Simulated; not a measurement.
# C2FLiZn: what the fields show

Input

```
crystal:
  periodic: [false, false, false]
  atoms:
    - {symbol: C, position_ang: [-0.521125, -0.095044, 2.094872]}
    - {symbol: C, position_ang: [0.438215, -0.661516, 1.479912]}
    - {symbol: F, position_ang: [0.860853, 1.277729, -0.753047]}
    - {symbol: Li, position_ang: [1.570002, -0.283893, -0.183319]}
    - {symbol: Zn, position_ang: [-0.312222, 1.187472, 0.701382]}
basis:
  gaussian:
    orbitals: def2-TZVPD
hamiltonian:
  xc: {name: PBE0}
output: {forces: true, orbitals: {seedname: orbitals}}
```

Launched as:

```sh
dft run input.yaml --threads 1 --pin off --max-ram 2610MiB --events-out events.jsonl --progress --plain --runs-dir runs
```

Geometry: B3LYP-D3(BJ)/def2-SVP.

The calculation used an electronic-structure code, isolated molecule in a Gaussian basis; Kohn-Sham density functional theory, functional PBE0.

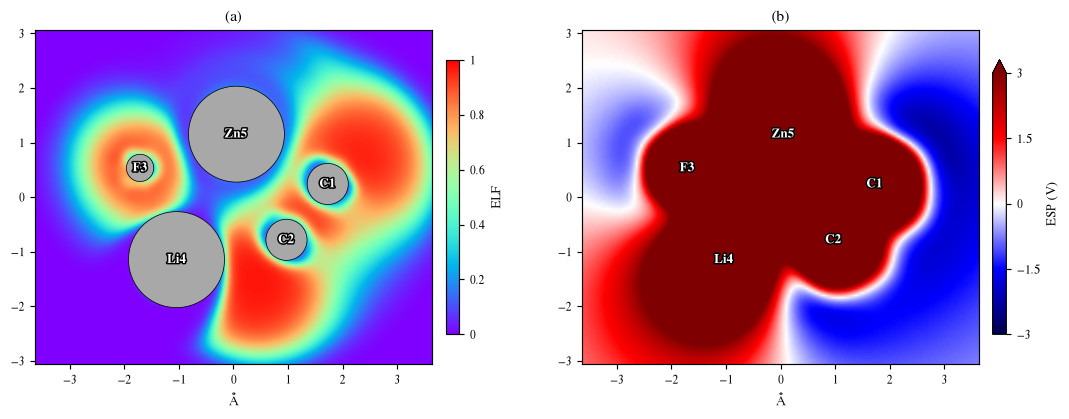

Figure 1. (a) electron localisation function; (b) molecular electrostatic potential on the molecular plane. Grey discs cover the atomic cores in the ELF map.

Question: What does the map show?

Answer: The section cuts through C, F, Li and Zn sites. C–C (1.27 Å): the ELF peaks at about 0.90 between the atoms: a multiple bond. Li–F (1.81 Å): the ELF peaks at about 0.85 in the valence shell of F, 0.5 Å from its nucleus, and falls to about 0.05 next to Li: a closed-shell, largely ionic contact. Zn–F (1.87 Å): the ELF peaks at about 0.85 in the valence shell of F, 0.5 Å from its nucleus, and is about 0.15 at the midpoint. C–Zn (1.91 Å): the ELF peaks at about 0.65 in the valence shell of C, 0.7 Å from its nucleus, and is about 0.25 at the midpoint. C–Li (2.05 Å): the ELF peaks at about 0.95 in the valence shell of C, 0.8 Å from its nucleus, and is about 0.85 at the midpoint. The ELF also peaks beside C1, away from the bonds: lone-pair regions. In this plane, outside the dense part of the molecule, the potential is most negative (−2.2 V) near C1.

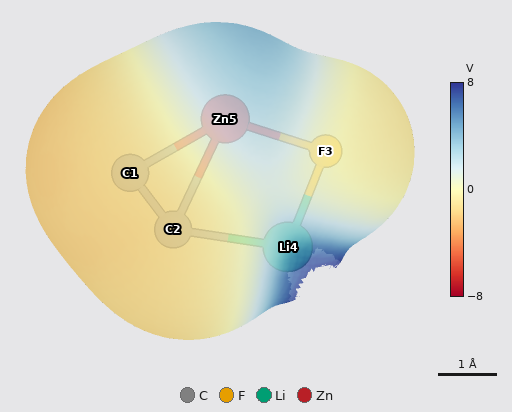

Figure 2. The electrostatic potential painted on the density surface at 0.002 e/bohr³, seen at a tilt; the colour scale runs from red (negative) to blue (positive).

Question: Which sites attract a positive test charge, and which a negative one?

Answer: A positive charge is drawn to the negative regions and a negative charge to the positive ones. The most negative region (about −2.0 V) lies over C1, the most positive (about +7.3 V) over Li4.

Question: What dipole moment does the calculation give?

Answer: Its dipole moment is 5.19 D.

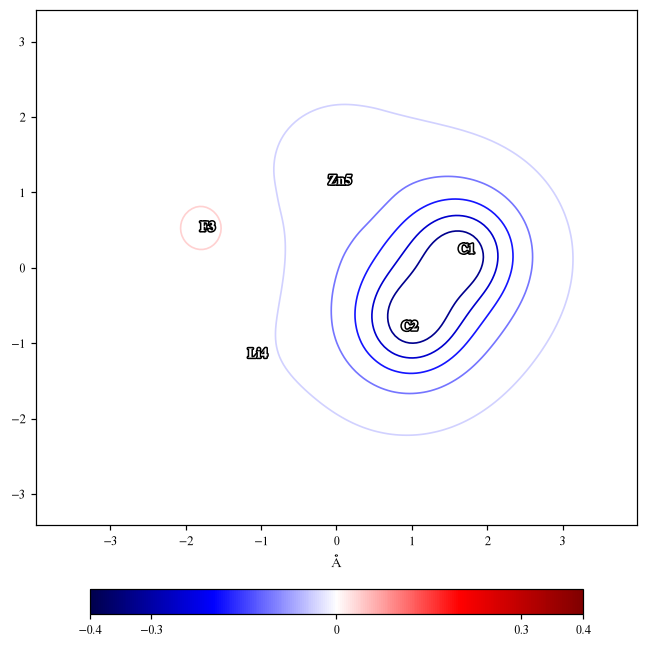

Figure 3. The HOMO−1 on a plane 0.8 Å above the molecular plane (values in Å⁻³ᐟ²; the overall sign is arbitrary).

Question: Where does this orbital lie, and at what energy?

Answer: By Hirshfeld shares it lies mainly on C2 (about 45 %), C1 (about 40 %) and Zn5 (about 10 %); it changes sign across the molecular plane (π type); π-bonding across C1–C2. Its energy is −7.16 eV.

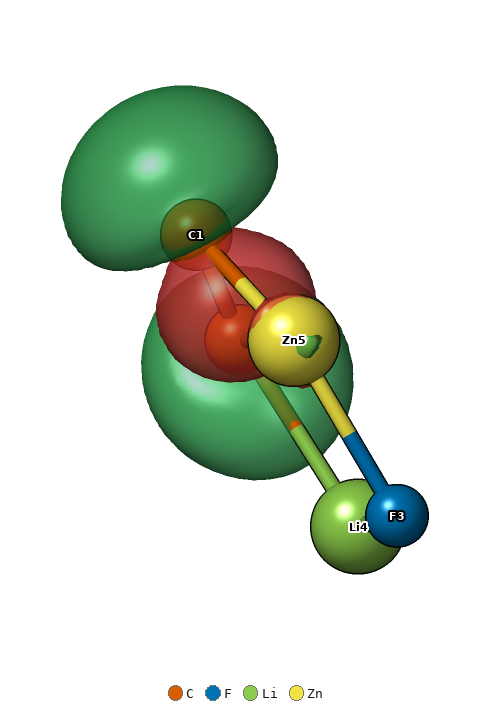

Figure 4. The HOMO at ±0.15 Å⁻³ᐟ² (green and red are the two phases), seen at an oblique angle.

Question: Describe this orbital and give its energy.

Answer: By Hirshfeld shares it lies mainly on C1 (about 50 %), C2 (about 40 %) and Zn5 (about 5 %); it is symmetric in the molecular plane (an in-plane orbital: σ, lone-pair or in-plane π type). Its energy is −6.56 eV.

Cost: the run behind this (5 atoms in its input) took 18 s on one thread of Intel Xeon at 2.5 GHz (Skylake/Cascade Lake). The host was shared, so the time is rough. The program was a development build.
